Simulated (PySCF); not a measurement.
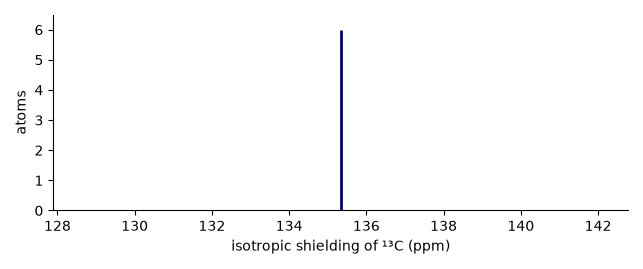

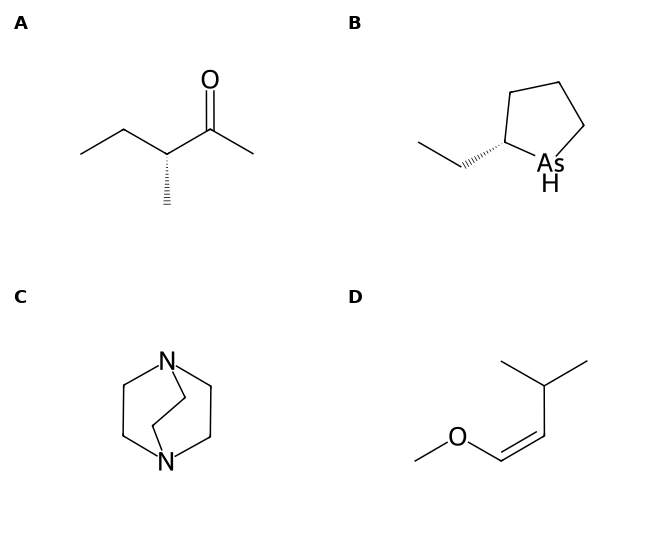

The sticks are computed shieldings of one of the molecules, for one fixed geometry (PBE0-D3(BJ)/def2-SVP) without averaging over rotations. Low shielding means a high chemical shift. Method: GIAO PBE0/pcSseg-1 NMR shielding, non-relativistic, IEF-PCM acetonitrile (PySCF 2.14.0).

> Which molecule gives this pattern?

C, `C1CN2CCN1CC2`. Its 6 C atoms give lines at 135.3 (6 atoms) ppm.

Cost: 4 timed runs behind this (PBE0/pcSseg-1 NMR shielding; inputs of 19 to 20 atoms) took 99 s to 2.1 min of wall time each, on one thread (processor not recorded).
